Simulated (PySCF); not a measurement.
**C4H6FNSi (SMILES C/C(=C/F)[SiH2]C#N): density, localisation and related maps**

```json
{"atom": "C", "x (Å)": "-0.8020", "y (Å)": "-1.1590", "z (Å)": "-0.5768"}
{"atom": "C", "x (Å)": "-0.5308", "y (Å)": "0.0658", "z (Å)": "0.2405"}
{"atom": "C", "x (Å)": "-1.5326", "y (Å)": "0.7288", "z (Å)": "0.7940"}
{"atom": "F", "x (Å)": "-1.3268", "y (Å)": "1.8320", "z (Å)": "1.5427"}
{"atom": "Si", "x (Å)": "1.2578", "y (Å)": "0.6365", "z (Å)": "0.4939"}
{"atom": "C", "x (Å)": "2.1474", "y (Å)": "0.0791", "z (Å)": "-1.0552"}
{"atom": "N", "x (Å)": "2.6889", "y (Å)": "-0.2656", "z (Å)": "-2.0039"}
{"atom": "H", "x (Å)": "-1.8696", "y (Å)": "-1.3538", "z (Å)": "-0.6557"}
{"atom": "H", "x (Å)": "-0.3193", "y (Å)": "-2.0246", "z (Å)": "-0.1248"}
{"atom": "H", "x (Å)": "-0.3882", "y (Å)": "-1.0408", "z (Å)": "-1.5774"}
{"atom": "H", "x (Å)": "-2.5856", "y (Å)": "0.4890", "z (Å)": "0.7238"}
{"atom": "H", "x (Å)": "1.8783", "y (Å)": "-0.0765", "z (Å)": "1.6145"}
{"atom": "H", "x (Å)": "1.3781", "y (Å)": "2.0896", "z (Å)": "0.5668"}
```

Geometry: GFN2-xTB.

Method: PySCF, wB97X-D/def2-SVPD, SCF density, gas phase.

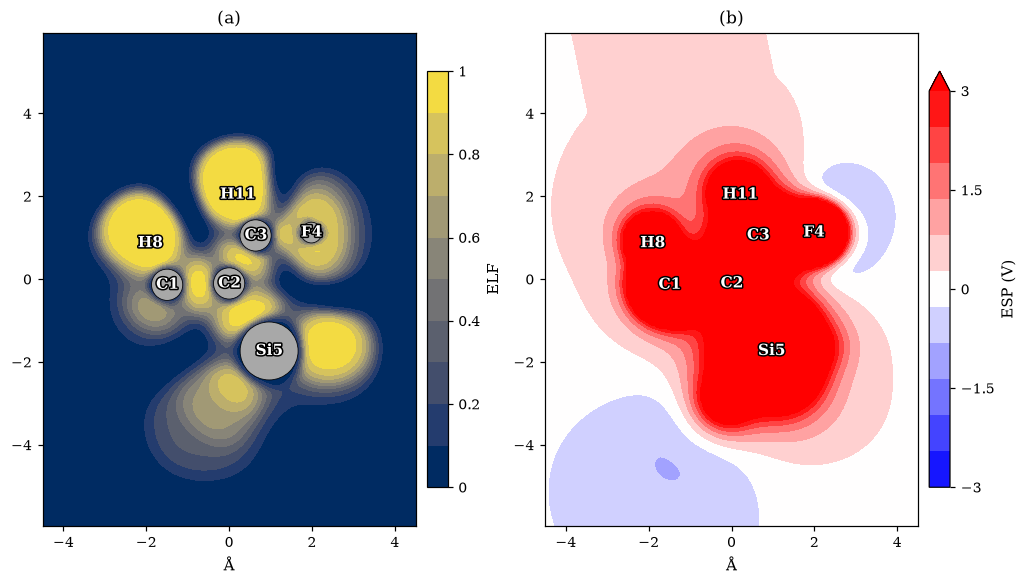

Figure 1. (a) ELF; (b) molecular electrostatic potential on the plane of atoms C1, C2 and Si5. Grey discs cover the atomic cores in the ELF map.

**Read the bonding off the picture.**

The section cuts through C, F, Si and H sites.
C–C (1.32 Å): the ELF peaks at about 0.90 between the atoms; a multiple bond.
C–F (1.35 Å): the ELF peaks at about 0.85 between the atoms; a polar covalent bond.
C–Si (1.89 Å): the ELF peaks at about 0.95 between the atoms; a shared electron pair.
C–H (1.08 Å): the ELF climbs to about 1 towards the hydrogen, as it does in any bond to H: an ordinary covalent bond to hydrogen.
C–C (1.50 Å): the ELF peaks at about 0.95 between the atoms, as expected for a shared electron pair.
The ELF also peaks beside F4, away from the bonds: lone-pair regions.
In this plane, outside the dense part of the molecule, the potential is most negative (−0.8 V) near N7, which lies off the plane.

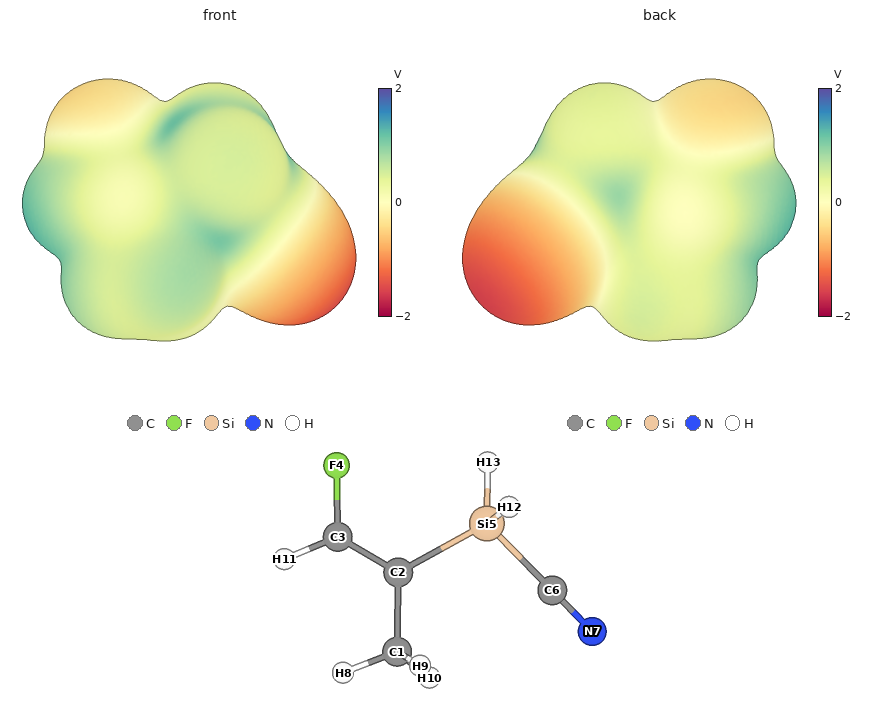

Figure 2. The molecular electrostatic potential painted on the density surface at 0.001 e/bohr³, seen from the front and from behind; red is negative and blue positive. The bare structure is drawn below in the same view.

**Which sites attract a positive test charge, and which a negative one?**

A positive charge is drawn to the negative regions and a negative charge to the positive ones. The most negative region (about −1.5 V) lies over N7, the most positive (about +1.2 V) over H11. N7 is a likely acceptor of a hydrogen bond.

**What dipole moment does the calculation give?**

Its dipole moment is 3.31 D.

The TDDFT wB97X-D/def2-SVPD run behind this (13 atoms in its input) needed 69 s of wall time on one thread of Arm Neoverse N1, with a peak memory of 0.82 GiB. The host was shared, so the time is rough.
